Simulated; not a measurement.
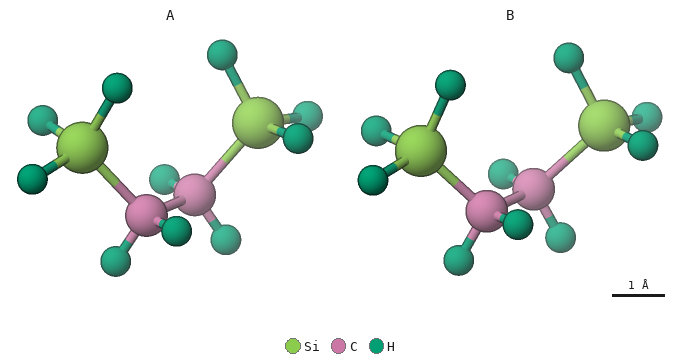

Two geometries of C2H10Si2 (coarse preliminary run), drawn at one scale. One is the start of a relaxation, the other its converged end. The picture is a ball-and-stick view, seen at a tilt.

Theory: RKS PBE-D4/def2-SVP. (force threshold 0.03 eV/Å; at most 200 steps)

Which geometry has the lower energy?

Structure A is the relaxed one. The start comes from a force field. The energy falls by 9.88 kcal/mol in 7 accepted moves (8 points after the start). The largest force component goes from 4.1 to 0.028 eV/Å. The line search rejected the trial step at point 3 of the run, counted from 0. The largest move after the best rigid fit is that of an H atom, 0.24 Å. Largest moves by element: H 0.24 Å, Si 0.15 Å, C 0.11 Å. Some distances before and after: H–Si 1.362 → 1.508 Å, C–Si 1.816 → 1.904 Å, C–H 1.063 → 1.113 Å, C–H 1.140 → 1.113 Å. Bond angles that change, for instance: Si–C–H 113.7° → 107.3°, C–Si–H 106.1° → 111.8°, C–C–H 105.1° → 110.2°.

Cost: the run behind this (14 atoms in its input) took 17 s of wall time on 2 threads of AMD EPYC 7R13. The command was `dft run in.yaml --threads 2 --pin off --events-out ev --progress --plain --max-ram 32768MiB --backend cpu`. The host was shared, and the program was a development build.
